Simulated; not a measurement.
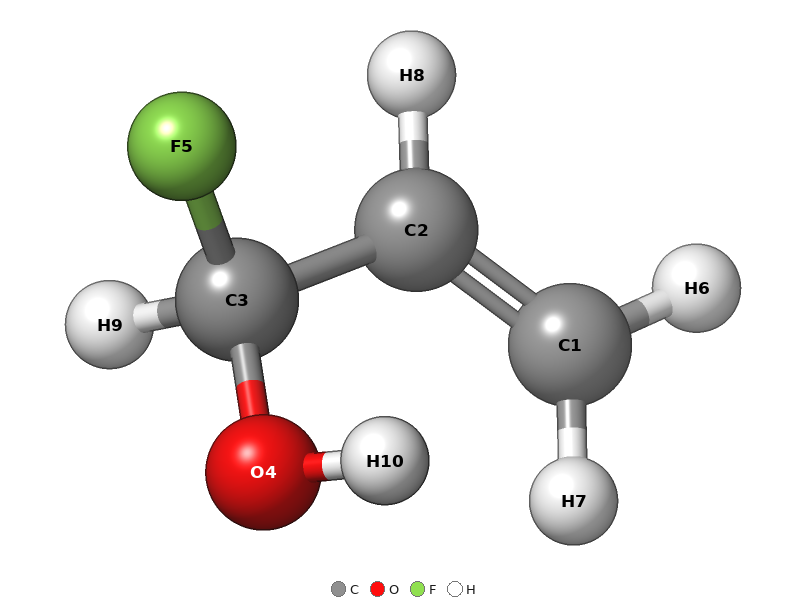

Numbered structure. The computed structure is the end point of a PBE0-D4/def2-TZVP optimisation. No frequency run is at hand to confirm it as a minimum.

Give these bond angles: C2–C1–H6, C2–C1–H7, C1–C2–C3, C1–C2–H8, C3–C2–H8, C2–C3–O4, C2–C3–F5, C2–C3–H9, O4–C3–F5, O4–C3–H9, F5–C3–H9, C3–O4–H10.

```json
{"angle": "C2–C1–H6", "degrees": "121.3"}
{"angle": "C2–C1–H7", "degrees": "121.5"}
{"angle": "C1–C2–C3", "degrees": "123.8"}
{"angle": "C1–C2–H8", "degrees": "121.2"}
{"angle": "C3–C2–H8", "degrees": "114.9"}
{"angle": "C2–C3–O4", "degrees": "114.9"}
{"angle": "C2–C3–F5", "degrees": "107.1"}
{"angle": "C2–C3–H9", "degrees": "111.8"}
{"angle": "O4–C3–F5", "degrees": "110.1"}
{"angle": "O4–C3–H9", "degrees": "106.5"}
{"angle": "F5–C3–H9", "degrees": "106.2"}
{"angle": "C3–O4–H10", "degrees": "108.2"}
```

Timing: the PBE0-D4/def2-TZVP relaxation behind this (10 atoms in its input) needed 18 s of wall time on 4 threads of Arm Neoverse V2. The host was shared with other jobs. The program was a development build.
